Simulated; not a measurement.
```sh
dft run in.yaml --threads 2 --pin off --events-out ev --progress --plain --max-ram 4352MiB
```

```yaml
crystal:
  periodic: [false, false, false]
  atoms:
    - {symbol: B, position_ang: [1.570224, -0.843344, 0.026373]}
    - {symbol: C, position_ang: [0.410030, -1.251866, 0.799728]}
    - {symbol: O, position_ang: [-0.651567, -0.706261, 0.052873]}
    - {symbol: Al, position_ang: [0.346057, 0.762662, 0.034660]}
    - {symbol: H, position_ang: [0.142752, -1.830065, 1.677701]}
    - {symbol: H, position_ang: [-0.129007, 2.250959, 0.170304]}
basis:
  gaussian: {orbitals: def2-TZVPP}
correlation: {method: ccsd_t}
```

What structure does this define?

It has 6 atoms: 1 carbon, 2 hydrogen, 1 aluminium, 1 boron and 1 oxygen (CH2AlBO). This geometry has C1 symmetry.

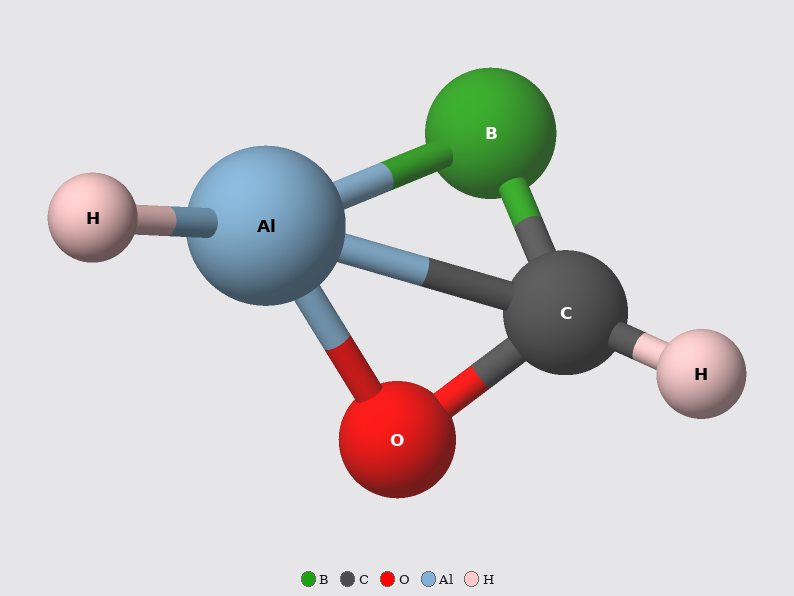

Timing: the CCSD(T)/def2-TZVPP run behind this (6 atoms in its input) needed 17 s on 2 threads of Arm Neoverse V2. The host was shared, and the program was a development build.
